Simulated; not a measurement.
# Run report: BH$_{3}$OF$_{2}$, molecular dynamics (part 1 of 3)

System: BH$_{3}$OF$_{2}$.
Method: RKS B3LYP/6-31G*.

It belongs to a series of runs on one base structure; here: dynamics from the highest image of the converged band. Figures and captions count atoms from 1; the log counts them from 0 in places.

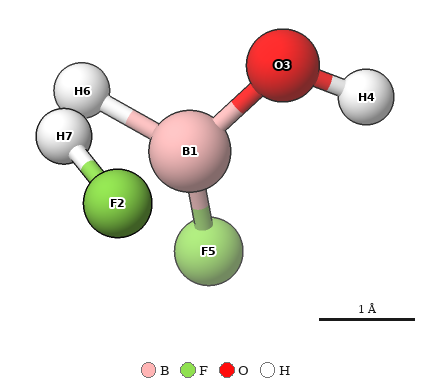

**Figure 1.** The starting structure (ball-and-stick view, seen at a tilt; atoms are numbered from 1 in the order of the input). Bond lengths as drawn: B–F 1.34 Å, B–H 1.33 Å, B–O 1.36 Å, F–H 1.16 Å and H–O 0.97 Å.

## Input file
```yaml
crystal:
  periodic: [false, false, false]
  atoms:
    - { symbol: B, position_ang: [0.09361, 0.201721, 0.042696] }
    - { symbol: F, position_ang: [0.043002, 0.091679, 1.686706] }
    - { symbol: O, position_ang: [1.318464, -0.138677, -0.453115] }
    - { symbol: H, position_ang: [1.271605, -0.933506, -1.00335] }
    - { symbol: F, position_ang: [-1.051378, -0.309454, -0.431334] }
    - { symbol: H, position_ang: [0.023088, 1.523367, 0.210195] }
    - { symbol: H, position_ang: [0.019906, 1.138469, 1.177502] }
basis:
  gaussian: { orbitals: "6-31G*" }
hamiltonian:
  xc: b3lyp
md:
  timestep: 0.5
  n_steps: 200
  ensemble: nve
  temperature: 300.0
  initial_velocities: maxwell_boltzmann
  seed: 2226
```

Run on 1 thread of Arm Neoverse V1, 24 GiB of memory available, shared host.

Run as:
```bash
dft run input.yaml --threads 1 --pin off --max-ram 2048MiB --backend cpu --events-out ev --progress --plain --runs-dir out
```

## What the program printed
```
Engine: dft, aarch64-unknown-linux-gnu
Functional definition: B3LYP
  parameter a0 = 0.2
  parameter ax = 0.72
  parameter ac = 0.81
  exchange = (1 - a0 - ax)*slater_x + ax*b88_x + a0*exact_x
  correlation = (1 - ac)*vwn_rpa_c + ac*lyp_c
675 factors; integrals over basis functions are off by at most 5.4e-4 eV
mean field evaluation 1: about -8202.6450 eV, gradient 5.5e1 eV
mean field evaluation 2: about -8196.6378 eV, gradient 8.1e1 eV
mean field evaluation 4: about -8207.2773 eV, gradient 2.7e0 eV
mean field evaluation 8: about -8207.2954 eV, gradient 4.0e-2 eV
mean field -8207.29543685 eV, -301.6125441996 hartree, gradient 2.7e-5 eV, S^2 0.000000; 0 other end points of the search recorded, 0 dependent functions left out
the calculation of the forces begins
reference -8207.29558788 eV, -301.6125497500 hartree; 17, 17 occupied and 49, 49 virtual orbitals, 675 factors
md step     0: t =     0.00 fs  T =   300.0 K  F+E_penalty+E_count = -8207.29543685 eV  E_kin = 0.193890 eV  conserved = -8207.10154685 eV  (23 SCF iters)
these checks for a lower state are left out or cut short: starts, cluster_reference, orbital_swaps, neighbouring_geometries, increment
675 factors; integrals over basis functions are off by at most 5.5e-4 eV
mean field evaluation 16: about -8207.2755 eV, gradient 3.4e-3 eV
mean field -8207.28338033 eV, -301.6121011308 hartree, gradient 7.9e-5 eV, S^2 0.000000; 0 other end points of the search recorded, 0 dependent functions left out
the calculation of the forces begins
reference -8207.28353177 eV, -301.6121066961 hartree; 17, 17 occupied and 49, 49 virtual orbitals, 675 factors
md step     1: t =     0.50 fs  T =   282.2 K  F+E_penalty+E_count = -8207.28338033 eV  E_kin = 0.182403 eV  conserved = -8207.10097688 eV  (26 SCF iters)
[... from here on the SCF iterations and repeated set-up lines of each step are left out, up to the last step ...]
md step     2: t =     1.00 fs  T =   237.9 K  F+E_penalty+E_count = -8207.25387269 eV  E_kin = 0.153744 eV  conserved = -8207.10012877 eV  (26 SCF iters)
md step     3: t =     1.50 fs  T =   186.0 K  F+E_penalty+E_count = -8207.21957066 eV  E_kin = 0.120211 eV  conserved = -8207.09935960 eV  (26 SCF iters)
md step     4: t =     2.00 fs  T =   144.8 K  F+E_penalty+E_count = -8207.19241908 eV  E_kin = 0.093566 eV  conserved = -8207.09885300 eV  (26 SCF iters)
md step     5: t =     2.50 fs  T =   126.5 K  F+E_penalty+E_count = -8207.18045552 eV  E_kin = 0.081776 eV  conserved = -8207.09867964 eV  (23 SCF iters)
md step     6: t =     3.00 fs  T =   135.5 K  F+E_penalty+E_count = -8207.18645316 eV  E_kin = 0.087595 eV  conserved = -8207.09885846 eV  (23 SCF iters)
md step     7: t =     3.50 fs  T =   167.4 K  F+E_penalty+E_count = -8207.20755142 eV  E_kin = 0.108177 eV  conserved = -8207.09937408 eV  (26 SCF iters)
md step     8: t =     4.00 fs  T =   209.6 K  F+E_penalty+E_count = -8207.23562225 eV  E_kin = 0.135479 eV  conserved = -8207.10014294 eV  (27 SCF iters)
md step     9: t =     4.50 fs  T =   244.3 K  F+E_penalty+E_count = -8207.25886289 eV  E_kin = 0.157920 eV  conserved = -8207.10094294 eV  (26 SCF iters)
md step    10: t =     5.00 fs  T =   254.0 K  F+E_penalty+E_count = -8207.26556304 eV  E_kin = 0.164190 eV  conserved = -8207.10137302 eV  (24 SCF iters)
md step    11: t =     5.50 fs  T =   231.1 K  F+E_penalty+E_count = -8207.25035048 eV  E_kin = 0.149356 eV  conserved = -8207.10099440 eV  (23 SCF iters)
md step    12: t =     6.00 fs  T =   186.6 K  F+E_penalty+E_count = -8207.22037686 eV  E_kin = 0.120605 eV  conserved = -8207.09977183 eV  (25 SCF iters)
md step    13: t =     6.50 fs  T =   149.3 K  F+E_penalty+E_count = -8207.19494760 eV  E_kin = 0.096475 eV  conserved = -8207.09847285 eV  (25 SCF iters)
md step    14: t =     7.00 fs  T =   147.7 K  F+E_penalty+E_count = -8207.19367802 eV  E_kin = 0.095466 eV  conserved = -8207.09821220 eV  (25 SCF iters)
md step    15: t =     7.50 fs  T =   187.6 K  F+E_penalty+E_count = -8207.22047165 eV  E_kin = 0.121226 eV  conserved = -8207.09924577 eV  (25 SCF iters)
md step    16: t =     8.00 fs  T =   246.4 K  F+E_penalty+E_count = -8207.25991716 eV  E_kin = 0.159262 eV  conserved = -8207.10065510 eV  (24 SCF iters)
md step    17: t =     8.50 fs  T =   292.3 K  F+E_penalty+E_count = -8207.29033112 eV  E_kin = 0.188915 eV  conserved = -8207.10141574 eV  (24 SCF iters)
md step    18: t =     9.00 fs  T =   306.0 K  F+E_penalty+E_count = -8207.29900433 eV  E_kin = 0.197742 eV  conserved = -8207.10126277 eV  (24 SCF iters)
md step    19: t =     9.50 fs  T =   288.5 K  F+E_penalty+E_count = -8207.28702012 eV  E_kin = 0.186485 eV  conserved = -8207.10053513 eV  (24 SCF iters)
md step    20: t =    10.00 fs  T =   255.6 K  F+E_penalty+E_count = -8207.26484174 eV  E_kin = 0.165166 eV  conserved = -8207.09967534 eV  (25 SCF iters)
md step    21: t =    10.50 fs  T =   226.9 K  F+E_penalty+E_count = -8207.24564767 eV  E_kin = 0.146672 eV  conserved = -8207.09897558 eV  (24 SCF iters)
md step    22: t =    11.00 fs  T =   219.6 K  F+E_penalty+E_count = -8207.24053111 eV  E_kin = 0.141959 eV  conserved = -8207.09857220 eV  (24 SCF iters)
md step    23: t =    11.50 fs  T =   243.7 K  F+E_penalty+E_count = -8207.25603063 eV  E_kin = 0.157513 eV  conserved = -8207.09851778 eV  (24 SCF iters)
md step    24: t =    12.00 fs  T =   300.6 K  F+E_penalty+E_count = -8207.29309540 eV  E_kin = 0.194266 eV  conserved = -8207.09882980 eV  (24 SCF iters)
md step    25: t =    12.50 fs  T =   382.7 K  F+E_penalty+E_count = -8207.34680070 eV  E_kin = 0.247313 eV  conserved = -8207.09948780 eV  (24 SCF iters)
md step    26: t =    13.00 fs  T =   474.2 K  F+E_penalty+E_count = -8207.40685646 eV  E_kin = 0.306474 eV  conserved = -8207.10038203 eV  (24 SCF iters)
md step    27: t =    13.50 fs  T =   554.6 K  F+E_penalty+E_count = -8207.45965035 eV  E_kin = 0.358410 eV  conserved = -8207.10123996 eV  (24 SCF iters)
md step    28: t =    14.00 fs  T =   605.2 K  F+E_penalty+E_count = -8207.49278345 eV  E_kin = 0.391170 eV  conserved = -8207.10161389 eV  (24 SCF iters)
md step    29: t =    14.50 fs  T =   620.2 K  F+E_penalty+E_count = -8207.50193497 eV  E_kin = 0.400848 eV  conserved = -8207.10108698 eV  (24 SCF iters)
md step    30: t =    15.00 fs  T =   614.0 K  F+E_penalty+E_count = -8207.49660153 eV  E_kin = 0.396852 eV  conserved = -8207.09974995 eV  (24 SCF iters)
md step    31: t =    15.50 fs  T =   617.9 K  F+E_penalty+E_count = -8207.49785094 eV  E_kin = 0.399357 eV  conserved = -8207.09849403 eV  (24 SCF iters)
md step    32: t =    16.00 fs  T =   659.8 K  F+E_penalty+E_count = -8207.52480883 eV  E_kin = 0.426444 eV  conserved = -8207.09836507 eV  (24 SCF iters)
md step    33: t =    16.50 fs  T =   743.0 K  F+E_penalty+E_count = -8207.57963697 eV  E_kin = 0.480218 eV  conserved = -8207.09941945 eV  (24 SCF iters)
md step    34: t =    17.00 fs  T =   844.7 K  F+E_penalty+E_count = -8207.64665420 eV  E_kin = 0.545960 eV  conserved = -8207.10069459 eV  (24 SCF iters)
md step    35: t =    17.50 fs  T =   935.6 K  F+E_penalty+E_count = -8207.70602884 eV  E_kin = 0.604706 eV  conserved = -8207.10132305 eV  (24 SCF iters)
md step    36: t =    18.00 fs  T =   999.1 K  F+E_penalty+E_count = -8207.74687398 eV  E_kin = 0.645691 eV  conserved = -8207.10118340 eV  (24 SCF iters)
md step    37: t =    18.50 fs  T =  1035.6 K  F+E_penalty+E_count = -8207.76994059 eV  E_kin = 0.669317 eV  conserved = -8207.10062337 eV  (24 SCF iters)
md step    38: t =    19.00 fs  T =  1056.7 K  F+E_penalty+E_count = -8207.78296051 eV  E_kin = 0.682961 eV  conserved = -8207.09999992 eV  (24 SCF iters)
md step    39: t =    19.50 fs  T =  1076.4 K  F+E_penalty+E_count = -8207.79520068 eV  E_kin = 0.695697 eV  conserved = -8207.09950415 eV  (25 SCF iters)
md step    40: t =    20.00 fs  T =  1106.3 K  F+E_penalty+E_count = -8207.81420471 eV  E_kin = 0.714995 eV  conserved = -8207.09920955 eV  (25 SCF iters)
md step    41: t =    20.50 fs  T =  1153.0 K  F+E_penalty+E_count = -8207.84434521 eV  E_kin = 0.745179 eV  conserved = -8207.09916630 eV  (25 SCF iters)
md step    42: t =    21.00 fs  T =  1216.9 K  F+E_penalty+E_count = -8207.88593094 eV  E_kin = 0.786494 eV  conserved = -8207.09943660 eV  (25 SCF iters)
md step    43: t =    21.50 fs  T =  1290.9 K  F+E_penalty+E_count = -8207.93437021 eV  E_kin = 0.834325 eV  conserved = -8207.10004554 eV  (25 SCF iters)
md step    44: t =    22.00 fs  T =  1360.4 K  F+E_penalty+E_count = -8207.98009159 eV  E_kin = 0.879210 eV  conserved = -8207.10088194 eV  (25 SCF iters)
md step    45: t =    22.50 fs  T =  1406.5 K  F+E_penalty+E_count = -8208.01063402 eV  E_kin = 0.909016 eV  conserved = -8207.10161808 eV  (25 SCF iters)
md step    46: t =    23.00 fs  T =  1414.5 K  F+E_penalty+E_count = -8208.01592151 eV  E_kin = 0.914166 eV  conserved = -8207.10175576 eV  (25 SCF iters)
md step    47: t =    23.50 fs  T =  1384.4 K  F+E_penalty+E_count = -8207.99567787 eV  E_kin = 0.894747 eV  conserved = -8207.10093080 eV  (24 SCF iters)
md step    48: t =    24.00 fs  T =  1338.0 K  F+E_penalty+E_count = -8207.96414961 eV  E_kin = 0.864722 eV  conserved = -8207.09942774 eV  (23 SCF iters)
md step    49: t =    24.50 fs  T =  1310.0 K  F+E_penalty+E_count = -8207.94495554 eV  E_kin = 0.846649 eV  conserved = -8207.09830641 eV  (24 SCF iters)
md step    50: t =    25.00 fs  T =  1325.6 K  F+E_penalty+E_count = -8207.95524744 eV  E_kin = 0.856736 eV  conserved = -8207.09851180 eV  (25 SCF iters)
md step    51: t =    25.50 fs  T =  1380.7 K  F+E_penalty+E_count = -8207.99217479 eV  E_kin = 0.892362 eV  conserved = -8207.09981247 eV  (25 SCF iters)
md step    52: t =    26.00 fs  T =  1446.6 K  F+E_penalty+E_count = -8208.03607751 eV  E_kin = 0.934961 eV  conserved = -8207.10111644 eV  (25 SCF iters)
md step    53: t =    26.50 fs  T =  1492.4 K  F+E_penalty+E_count = -8208.06621707 eV  E_kin = 0.964568 eV  conserved = -8207.10164917 eV  (25 SCF iters)
md step    54: t =    27.00 fs  T =  1503.0 K  F+E_penalty+E_count = -8208.07279493 eV  E_kin = 0.971399 eV  conserved = -8207.10139563 eV  (25 SCF iters)
md step    55: t =    27.50 fs  T =  1481.4 K  F+E_penalty+E_count = -8208.05814456 eV  E_kin = 0.957428 eV  conserved = -8207.10071671 eV  (25 SCF iters)
md step    56: t =    28.00 fs  T =  1441.8 K  F+E_penalty+E_count = -8208.03177692 eV  E_kin = 0.931835 eV  conserved = -8207.09994153 eV  (25 SCF iters)
md step    57: t =    28.50 fs  T =  1401.8 K  F+E_penalty+E_count = -8208.00526463 eV  E_kin = 0.906001 eV  conserved = -8207.09926321 eV  (25 SCF iters)
md step    58: t =    29.00 fs  T =  1377.3 K  F+E_penalty+E_count = -8207.98892592 eV  E_kin = 0.890118 eV  conserved = -8207.09880825 eV  (24 SCF iters)
md step    59: t =    29.50 fs  T =  1378.4 K  F+E_penalty+E_count = -8207.98958866 eV  E_kin = 0.890887 eV  conserved = -8207.09870172 eV  (25 SCF iters)
md step    60: t =    30.00 fs  T =  1407.3 K  F+E_penalty+E_count = -8208.00860074 eV  E_kin = 0.909557 eV  conserved = -8207.09904401 eV  (25 SCF iters)
md step    61: t =    30.50 fs  T =  1455.4 K  F+E_penalty+E_count = -8208.04042694 eV  E_kin = 0.940605 eV  conserved = -8207.09982150 eV  (26 SCF iters)
md step    62: t =    31.00 fs  T =  1504.4 K  F+E_penalty+E_count = -8208.07313684 eV  E_kin = 0.972320 eV  conserved = -8207.10081673 eV  (25 SCF iters)
md step    63: t =    31.50 fs  T =  1532.5 K  F+E_penalty+E_count = -8208.09203905 eV  E_kin = 0.990447 eV  conserved = -8207.10159164 eV  (25 SCF iters)
md step    64: t =    32.00 fs  T =  1523.9 K  F+E_penalty+E_count = -8208.08653142 eV  E_kin = 0.984913 eV  conserved = -8207.10161839 eV  (25 SCF iters)
md step    65: t =    32.50 fs  T =  1481.0 K  F+E_penalty+E_count = -8208.05784971 eV  E_kin = 0.957201 eV  conserved = -8207.10064822 eV  (25 SCF iters)
md step    66: t =    33.00 fs  T =  1427.9 K  F+E_penalty+E_count = -8208.02202674 eV  E_kin = 0.922855 eV  conserved = -8207.09917206 eV  (25 SCF iters)
md step    67: t =    33.50 fs  T =  1398.0 K  F+E_penalty+E_count = -8208.00186443 eV  E_kin = 0.903553 eV  conserved = -8207.09831106 eV  (25 SCF iters)
md step    68: t =    34.00 fs  T =  1410.6 K  F+E_penalty+E_count = -8208.01043574 eV  E_kin = 0.911658 eV  conserved = -8207.09877818 eV  (25 SCF iters)
md step    69: t =    34.50 fs  T =  1455.7 K  F+E_penalty+E_count = -8208.04088328 eV  E_kin = 0.940798 eV  conserved = -8207.10008502 eV  (25 SCF iters)
md step    70: t =    35.00 fs  T =  1504.1 K  F+E_penalty+E_count = -8208.07324456 eV  E_kin = 0.972077 eV  conserved = -8207.10116741 eV  (26 SCF iters)
md step    71: t =    35.50 fs  T =  1529.5 K  F+E_penalty+E_count = -8208.08994875 eV  E_kin = 0.988500 eV  conserved = -8207.10144886 eV  (25 SCF iters)
md step    72: t =    36.00 fs  T =  1522.6 K  F+E_penalty+E_count = -8208.08506440 eV  E_kin = 0.984029 eV  conserved = -8207.10103574 eV  (25 SCF iters)
md step    73: t =    36.50 fs  T =  1490.4 K  F+E_penalty+E_count = -8208.06357290 eV  E_kin = 0.963277 eV  conserved = -8207.10029569 eV  (25 SCF iters)
md step    74: t =    37.00 fs  T =  1449.2 K  F+E_penalty+E_count = -8208.03612762 eV  E_kin = 0.936592 eV  conserved = -8207.09953599 eV  (25 SCF iters)
md step    75: t =    37.50 fs  T =  1416.1 K  F+E_penalty+E_count = -8208.01417642 eV  E_kin = 0.915223 eV  conserved = -8207.09895361 eV  (25 SCF iters)
md step    76: t =    38.00 fs  T =  1404.8 K  F+E_penalty+E_count = -8208.00660704 eV  E_kin = 0.907920 eV  conserved = -8207.09868752 eV  (25 SCF iters)
md step    77: t =    38.50 fs  T =  1421.3 K  F+E_penalty+E_count = -8208.01739498 eV  E_kin = 0.918563 eV  conserved = -8207.09883205 eV  (25 SCF iters)
md step    78: t =    39.00 fs  T =  1461.8 K  F+E_penalty+E_count = -8208.04412880 eV  E_kin = 0.944736 eV  conserved = -8207.09939300 eV  (24 SCF iters)
md step    79: t =    39.50 fs  T =  1512.9 K  F+E_penalty+E_count = -8208.07802959 eV  E_kin = 0.977785 eV  conserved = -8207.10024482 eV  (25 SCF iters)
md step    80: t =    40.00 fs  T =  1554.9 K  F+E_penalty+E_count = -8208.10607785 eV  E_kin = 1.004957 eV  conserved = -8207.10112103 eV  (26 SCF iters)
md step    81: t =    40.50 fs  T =  1568.5 K  F+E_penalty+E_count = -8208.11535957 eV  E_kin = 1.013727 eV  conserved = -8207.10163305 eV  (25 SCF iters)
md step    82: t =    41.00 fs  T =  1543.9 K  F+E_penalty+E_count = -8208.09916845 eV  E_kin = 0.997799 eV  conserved = -8207.10136936 eV  (28 SCF iters)
md step    83: t =    41.50 fs  T =  1489.7 K  F+E_penalty+E_count = -8208.06299288 eV  E_kin = 0.962791 eV  conserved = -8207.10020214 eV  (28 SCF iters)
md step    84: t =    42.00 fs  T =  1434.2 K  F+E_penalty+E_count = -8208.02564705 eV  E_kin = 0.926955 eV  conserved = -8207.09869175 eV  (28 SCF iters)
md step    85: t =    42.50 fs  T =  1411.5 K  F+E_penalty+E_count = -8208.01023214 eV  E_kin = 0.912284 eV  conserved = -8207.09794862 eV  (28 SCF iters)
md step    86: t =    43.00 fs  T =  1437.8 K  F+E_penalty+E_count = -8208.02786232 eV  E_kin = 0.929245 eV  conserved = -8207.09861707 eV  (28 SCF iters)
md step    87: t =    43.50 fs  T =  1498.4 K  F+E_penalty+E_count = -8208.06854806 eV  E_kin = 0.968411 eV  conserved = -8207.10013711 eV  (28 SCF iters)
md step    88: t =    44.00 fs  T =  1559.3 K  F+E_penalty+E_count = -8208.10914948 eV  E_kin = 1.007758 eV  conserved = -8207.10139192 eV  (28 SCF iters)
md step    89: t =    44.50 fs  T =  1590.5 K  F+E_penalty+E_count = -8208.12968824 eV  E_kin = 1.027927 eV  conserved = -8207.10176164 eV  (28 SCF iters)
md step    90: t =    45.00 fs  T =  1581.1 K  F+E_penalty+E_count = -8208.12320743 eV  E_kin = 1.021880 eV  conserved = -8207.10132704 eV  (28 SCF iters)
```

Time and hardware: the B3LYP/6-31G* dynamics run behind this (7 atoms in its input) took 5.5 min (wall time) on one thread of Arm Neoverse V1. The machine was shared with other jobs. The program was a development build.
